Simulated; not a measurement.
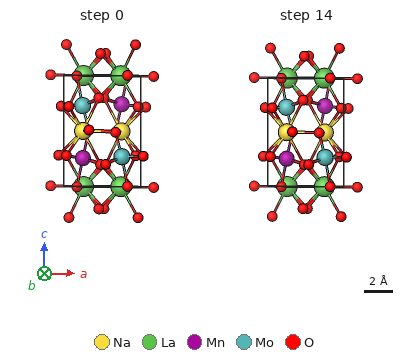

The structure of solid NaLaMnMoO6 (a generated structure, set up in P2_1) before (left) and after (right) a relaxation, at one scale.

A ball-and-stick model of the cell of the calculation, seen along the b axis.

The run lets cell and atoms move.

Theory: Kohn-Sham DFT of a periodic cell, PBEsol, built-in PAW.

Input file:
```yaml
crystal:
  lattice:
    - [5.55735, 0.0, 0.0]
    - [0.0, 5.59794, 0.0]
    - [-0.06214, 0.0, 8.02462]
  atoms:
    - { symbol: Na, position: [0.75008, 0.51572, 0.49924] }
    - { symbol: Na, position: [0.24992, 0.01572, 0.50076] }
    - { symbol: La, position: [0.25715, 0.95896, 0.99937] }
    - { symbol: La, position: [0.74285, 0.45896, 0.00063] }
    - { symbol: Mn, position: [0.24767, 0.48762, 0.25607], spin: 4.0 }
    - { symbol: Mn, position: [0.75233, 0.98762, 0.74393], spin: 4.0 }
    - { symbol: Mo, position: [0.75559, 0.99666, 0.2709], spin: 1.0 }
    - { symbol: Mo, position: [0.24441, 0.49666, 0.7291], spin: 1.0 }
    - { symbol: O, position: [0.67335, 0.9783, 0.49061] }
    - { symbol: O, position: [0.03402, 0.81017, 0.27726] }
    - { symbol: O, position: [0.93353, 0.2891, 0.28026] }
    - { symbol: O, position: [0.47817, 0.20966, 0.19922] }
    - { symbol: O, position: [0.54435, 0.73563, 0.20079] }
    - { symbol: O, position: [0.82956, 0.01818, 0.00392] }
    - { symbol: O, position: [0.32665, 0.4783, 0.50939] }
    - { symbol: O, position: [0.96598, 0.31017, 0.72274] }
    - { symbol: O, position: [0.06647, 0.7891, 0.71974] }
    - { symbol: O, position: [0.52183, 0.70966, 0.80078] }
    - { symbol: O, position: [0.45565, 0.23563, 0.79921] }
    - { symbol: O, position: [0.17044, 0.51818, 0.99608] }
hamiltonian:
  xc: pbesol
  pseudopotentials: { kind: paw }
magnetization:
  spin_polarized: true
kpoints:
  mp_grid: { grid: [4, 4, 3] }
scf:
  occupations: { method: fermi_dirac, width: 0.05 }
output:
  forces: true
  stress: true
  eigenvalues: true
relax:
  f_tol: 0.01
  max_steps: 40
  cell: { stress_tol: 0.05 }
```

Command:
```bash
dft run input.yaml --threads 8 --pin off --max-ram 20480MiB --backend cpu --events-out ev --progress --plain --runs-dir out
```

Summarise the run.

Answer. The largest moves relative to the cell, 0.063 Å, are those of O atoms. By element the largest moves are O 0.063 Å, La 0.038 Å, Mn 0.024 Å, Mo 0.010 Å, Na 0.007 Å. Cell: a 5.557 → 5.493 Å (−1.2 %), b 5.598 → 5.503 Å (−1.7 %), c 8.025 → 7.842 Å (−2.3 %). Volume −5.0 %. Among the contacts that change: La–O 3.167 → 3.031 Å, Mn–O 2.077 → 1.986 Å, Mn–O 2.203 → 2.114 Å, Mn–O 2.168 → 2.080 Å. Among the angles between lasting bonds that change: La–O–La 109.0° → 105.5°, La–O–La 166.0° → 169.4°, La–O–Mo 112.5° → 109.6°. The space group stays P2_1 (No. 4). Over 11 accepted moves (14 points after the start) the energy falls by 10.8 meV per atom. The largest force component goes from 0.13 to 0.0041 eV/Å. Pressure: −5.68 GPa at the start and −0.01 GPa at the end. The line search rejected the trial step at point 7 of the run. The SCF was repeated twice at an unchanged geometry on a basis and grid sized afresh for the cell, which shifted the energy by 1.8 meV per atom at most. The run may lie on a higher electronic state than the lowest, so the end point isn't shown to be the ground-state structure. The run took 7.7 min on 8 threads of Arm Neoverse V2 (shared host), peak memory 1.9 GiB.

Limits of the set-up: only the magnetic order of this start and cell was tried (total moment 9.5 μB per cell).
